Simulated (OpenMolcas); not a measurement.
# C3H6O (acetone): a chain of runs

Wanted: a single-point energy (singlet C3H6O, HF/ANO-RCC-MB), then the energy (singlet C3H6O, CASSCF(6,6)/ANO-RCC-VDZP), then a single-point energy (singlet C3H6O, CASPT2(6,6)/ANO-RCC-VDZP), then a single-point energy (singlet C3H6O, CASPT2(6,6)/ANO-RCC-VDZP) of C3H6O. 

Program for the calculation: OpenMolcas 26.06.

## Step 1: The structure to begin with

The species is C3H6O (10 atoms), meant as a singlet with charge 0. SMILES: `CC(C)=O`. The shape is that of a PBE0-D4/def2-TZVP optimisation.

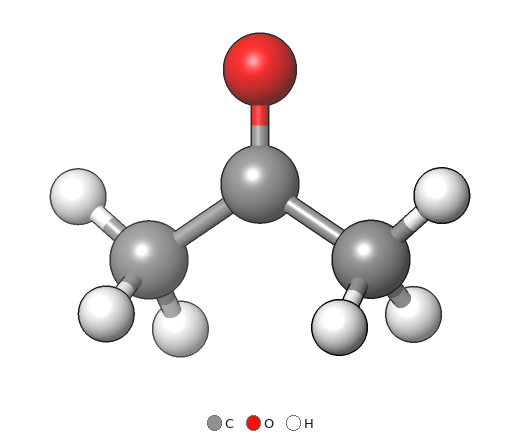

Viewed from a chosen angle; carbon grey, oxygen red, hydrogen white.

## Step 2: The energy at HF/ANO-RCC-MB (DKH2) (run 1)

Contents of step1.inp:

```
&GATEWAY
 Coord
 10
 bohr
 C     -1.44280590     1.59436193    -1.14422917
 C      0.94108361     0.08825021    -0.75702429
 C      0.99229519    -1.63688077     1.50630069
 O      2.71175699     0.25473508    -2.18093292
 H     -3.09404858     0.35243392    -1.15518958
 H     -1.69791892     2.91169001     0.42896783
 H     -1.33754815     2.64448274    -2.90942234
 H     -0.44200694    -3.11067817     1.29181678
 H      2.84725035    -2.50502095     1.69281666
 H      0.52175338    -0.59337400     3.22651839
 Basis=ANO-RCC-MB
 Group=NoSym

&SEWARD

&SCF
 PrOrbitals=1 1
```

Launch:

```bash
$ export MOLCAS_MEM=1860
$ pymolcas step1.inp > step1.log
```

Log, shortened:

```text
--- Start Module: gateway ---
[...]
--- Stop Module: gateway /rc=_RC_ALL_IS_WELL_ ---
--- Start Module: seward ---
[...]
      Basis functions           26
--- Stop Module: seward /rc=_RC_ALL_IS_WELL_ ---
[...]
--- Start Module: scf ---
[...]
       Convergence after  11 Iterations
[...]
::    Total SCF energy                               -191.8273630589
[...]
      Total spin, S                                     0.0000000000
[...]
      Total electronic charge=   32.000000
      Total            charge=   -0.000000
[...]
      Dipole Moment (debye):
      Origin of the operator (angstrom)=    0.4197    0.0394   -0.3376
                   X= -2.3334E+00               Y= -2.1889E-01               Z=  1.8768E+00           Total=  3.0025E+00
      Quadrupole Moment (debye*angstrom):
[...]
--- Stop Module: scf /rc=_RC_ALL_IS_WELL_ ---
[...]
```

Run time: 3.6 s. Hardware: 1 thread of AMD EPYC 7B13 (Zen 3), shared host; peak memory 0.38 GiB.

## Step 3: A single-point energy at CASSCF(6,6)/ANO-RCC-VDZP (DKH2, RICD fitting) (run 2)

Contents of step2.input:

```
* C3H6O CASSCF
>>> EXPORT MOLCAS_PRINT=2

&GATEWAY
 Coord
 10
 bohr
 C     -1.44280590     1.59436193    -1.14422917
 C      0.94108361     0.08825021    -0.75702429
 C      0.99229519    -1.63688077     1.50630069
 O      2.71175699     0.25473508    -2.18093292
 H     -3.09404858     0.35243392    -1.15518958
 H     -1.69791892     2.91169001     0.42896783
 H     -1.33754815     2.64448274    -2.90942234
 H     -0.44200694    -3.11067817     1.29181678
 H      2.84725035    -2.50502095     1.69281666
 H      0.52175338    -0.59337400     3.22651839
 Basis = ANO-RCC-MB
 Group = NoSym

&SEWARD

&RASSCF
 FileOrb = $CurrDir/step1.ScfOrb
 Spin = 1
 Nactel = 6 0 0
 Inactive = 13
 Ras2 = 6
 OrbListing = Nothing
>>> COPY $Project.RunFile RUNFIL1
>>> COPY $Project.RasOrb INPORB

&GATEWAY
 Coord
 10
 bohr
 C     -1.44280590     1.59436193    -1.14422917
 C      0.94108361     0.08825021    -0.75702429
 C      0.99229519    -1.63688077     1.50630069
 O      2.71175699     0.25473508    -2.18093292
 H     -3.09404858     0.35243392    -1.15518958
 H     -1.69791892     2.91169001     0.42896783
 H     -1.33754815     2.64448274    -2.90942234
 H     -0.44200694    -3.11067817     1.29181678
 H      2.84725035    -2.50502095     1.69281666
 H      0.52175338    -0.59337400     3.22651839
 Basis = ANO-RCC-VDZP
 Group = NoSym
 RICD

&SEWARD
>>> COPY $Project.RunFile RUNFIL2

&EXPBAS

&RASSCF
 FileOrb = $Project.ExpOrb
 Spin = 1
 Nactel = 6 0 0
 Inactive = 13
 Ras2 = 6
 OrbListing = Nothing
 OrbAppear = Compact
```

Launch:

```bash
$ export MOLCAS_MEM=1860
$ pymolcas step2.input > step2.log
```

Log, shortened:

```text
--- Start Module: gateway ---
[...]
--- Stop Module: gateway /rc=_RC_ALL_IS_WELL_ ---
[...]
      Basis functions           26
[...]
      Number of active orbitals                  6
[...]
      Spin quantum number                      0.0
[...]
      Active orbitals                            6
[...]
      Number of CSFs                           175
[...]
      Number of root(s) required                 1
[...]
      Convergence after 27 iterations
[...]
      printout of CI-coefficients larger than  0.05 for root  1
      energy=    -191.898354
      conf/sym  111111     Coeff  Weight
             1  222000  -0.96579 0.93275
            25  u2d020   0.05310 0.00282
            28  u2d002  -0.05755 0.00331
            29  202200   0.21887 0.04790
            46  022002   0.05589 0.00312
      Natural orbitals and occupation numbers for root  1
      sym 1:   1.979130   1.900347   1.984056   0.100003   0.017994   0.018469
      ************************************************************************************************************************
      *                                                    Final results                                                     *
[...]
::    RASSCF root number  1 Total energy:   -191.89835382
[...]
      Basis functions           86
[...]
--- Start Module: expbas ---
[...]
--- Stop Module: expbas /rc=_RC_ALL_IS_WELL_ ---
--- Start Module: rasscf ---
[...]
      Convergence after 15 iterations
[...]
      Natural orbitals and occupation numbers for root  1
      sym 1:   1.980928   1.929436   1.983797   0.070815   0.016780   0.018245
      ************************************************************************************************************************
      *                                                    Final results                                                     *
[...]
::    RASSCF root number  1 Total energy:   -192.19684971
[...]
      Total electronic charge=   32.000000
      Total            charge=   -0.000000
[...]
      Dipole Moment (debye):
      Origin of the operator (angstrom)=    0.4197    0.0394   -0.3376
                   X= -2.3121E+00               Y= -2.2291E-01               Z=  1.8700E+00           Total=  2.9820E+00
      Quadrupole Moment (debye*angstrom):
[...]
--- Stop Module: rasscf /rc=_RC_ALL_IS_WELL_ ---
[...]
```

Wall time 12 s (1 thread of AMD EPYC 7B13 (Zen 3), shared host); peak memory 0.38 GiB.

Run 3 isn't shown in full; the table further down has it.

## Step 4: The distorted shape: a single-point energy at CASPT2(6,6)/ANO-RCC-VDZP (DKH2, RICD fitting, ipea shift 0.25 Eh, pt2 variant SS) (run 4)

Contents of step4.input:

```
* C3H6O CASPT2

&GATEWAY
  Coord
  10
  angstrom
  C       -0.861664       0.889642      -0.615370
  C        0.399836       0.092642      -0.410470
  C        0.426936      -0.820258       0.787230
  O        1.336836       0.180742      -1.163970
  H       -1.735464       0.232442      -0.621170
  H       -0.996664       1.586742       0.217130
  H       -0.805964       1.445342      -1.549470
  H       -0.332064      -1.600158       0.673730
  H        1.506700      -1.325600       0.895800
  H        0.177936      -0.268058       1.697530
  Basis=ANO-RCC-VDZP
  Group=NoSym
  RICD

&SEWARD

&RASSCF
  FileOrb=$CurrDir/step2.RasOrb
  Spin=1
  Nactel=6 0 0
  Inactive=13
  Ras2=6
  OrbListing=Nothing
  OrbAppear=Compact

&CASPT2
  Imaginary=0.2
```

Launch:

```bash
$ export MOLCAS_MEM=1860
$ pymolcas step4.input > step4.log
```

Log, shortened:

```text
--- Start Module: gateway ---
[...]
--- Stop Module: gateway /rc=_RC_ALL_IS_WELL_ ---
[...]
      Basis functions           86
[...]
--- Start Module: rasscf ---
[...]
      Number of active orbitals                  6
[...]
      Spin quantum number                      0.0
[...]
      Active orbitals                            6
[...]
      Number of CSFs                           175
[...]
      Number of root(s) required                 1
[...]
      Convergence after  7 iterations
[...]
      printout of CI-coefficients larger than  0.05 for root  1
      energy=    -192.189563
      conf/sym  111111     Coeff  Weight
             1  222000  -0.97347 0.94764
            27  u2d0ud  -0.05301 0.00281
            29  202200   0.18514 0.03428
            43  022020   0.05015 0.00252
      Natural orbitals and occupation numbers for root  1
      sym 1:   1.980954   1.929130   1.983796   0.071123   0.016755   0.018242
      ************************************************************************************************************************
      *                                                    Final results                                                     *
[...]
::    RASSCF root number  1 Total energy:   -192.18956254
[...]
      Total electronic charge=   32.000000
      Total            charge=   -0.000000
[...]
      Dipole Moment (debye):
      Origin of the operator (angstrom)=    0.3232    0.0845   -0.3473
                   X= -2.3606E+00               Y= -1.8132E-01               Z=  1.8400E+00           Total=  2.9985E+00
      Quadrupole Moment (debye*angstrom):
[...]
--- Stop Module: rasscf /rc=_RC_ALL_IS_WELL_ ---
[...]
--- Start Module: caspt2 ---
[...]
      E2 (Variational):          -0.5482358777
      Total energy:            -192.7377984171
[...]
      Reference weight:           0.85122
[...]
::    CASPT2 Root  1     Total energy:   -192.73779842
[...]
--- Stop Module: caspt2 /rc=_RC_ALL_IS_WELL_ ---
[...]
```

It took 7.2 s on 1 thread of AMD EPYC 7B13 (Zen 3), shared host; peak memory 0.08 GiB.

## Step 5: Overview of the runs

| run | level | integral approximation | active rule | partner | energy (Eh) | dipole moment (D) of the reference | wall time |
| --- | --- | --- | --- | --- | --- | --- | --- |
| 1 | HF/ANO-RCC-MB (DKH2) | none | – | base | -191.827363 | 3.00 | 3.6 s |
| 2 | CASSCF(6,6)/ANO-RCC-VDZP (DKH2, RICD fitting) | RICD | frontier window | base | -192.196850 | 2.98 | 12 s |
| 3 | CASPT2(6,6)/ANO-RCC-VDZP (DKH2, RICD fitting, ipea shift 0.25 Eh, pt2 variant SS) | RICD | frontier window | base | -192.743771 | 2.98 | 6.9 s |
| 4 | CASPT2(6,6)/ANO-RCC-VDZP (DKH2, RICD fitting, ipea shift 0.25 Eh, pt2 variant SS) | RICD | frontier window | C3–H9 1.20 Å | -192.737798 | 3.00 | 7.2 s |

## Step 6: Summary of results

```
                                                         quantity          value
                                    distorted shape: total energy  -192.73780 Eh
                  distorted shape: dipole moment (CASSCF density)         3.00 D
energy change with the C3–H9 bond stretched from 1.088 to 1.197 Å       0.163 eV
```

**Reading.** With the C3–H9 bond stretched from 1.088 to 1.197 Å the energy rises by 0.16 eV (3.7 kcal/mol). The first shape isn't relaxed at this level, so the change isn't measured from a minimum. In run 1 the basis is minimal, so the values are rough. All runs together took 29 s, the longest 12 s.
